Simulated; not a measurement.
```xyz
10

Ga   -0.2708   -0.5151   -0.2962
N    -0.2740    1.4641   -0.8498
O    -1.1820   -0.5912   -1.7542
H    -0.8737    0.7512   -1.6265
C     0.5929   -1.2016    1.2948
H    -0.8338    2.1546   -0.3648
H     0.5523    1.9192   -1.2177
H     0.4461   -2.2779    1.3812
H     0.1802   -0.7131    2.1791
H     1.6628   -0.9901    1.2542
```

A transition-state structure; geometry: PBE0-D4/def2-TZVP.

Theory: RKS PBE0-D4/def2-TZVPP.

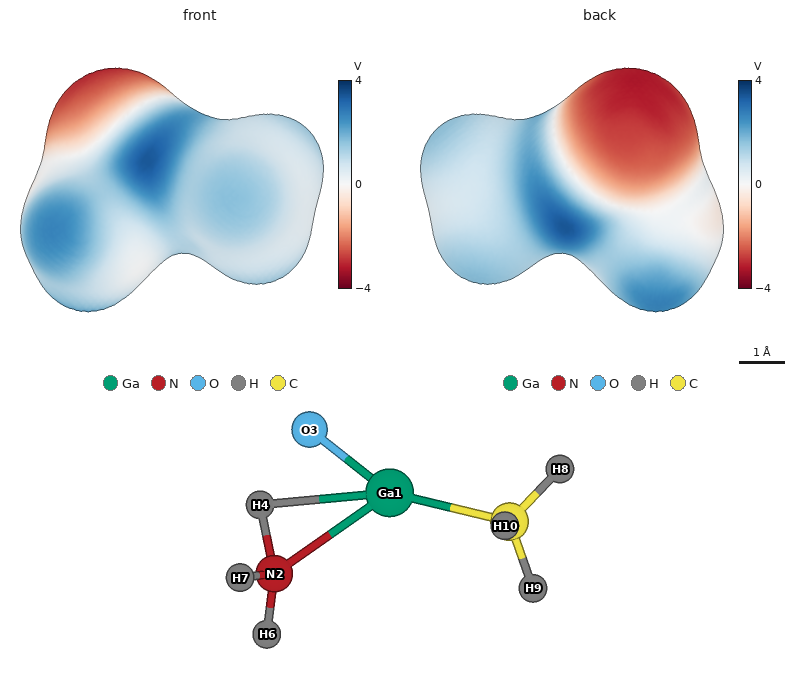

CH₆GaNO. The electrostatic potential painted on the density surface at 0.004 e/bohr³, seen from the front and from behind; the colour scale runs from red (negative) to blue (positive). The bare structure is drawn below in the same view.

Q: Describe the electrostatic potential map.

A: The most negative region (about −3.2 V) lies over O3, the most positive (about +3.3 V) over Ga1. O3 is a likely acceptor of a hydrogen bond.

Time and hardware: a run of the PBE0-D4/def2-TZVPP calculation behind this (10 atoms in its input) needed 2.7 s of wall time on 4 threads of Arm Neoverse V1. The host was shared with other jobs. The program was a development build.
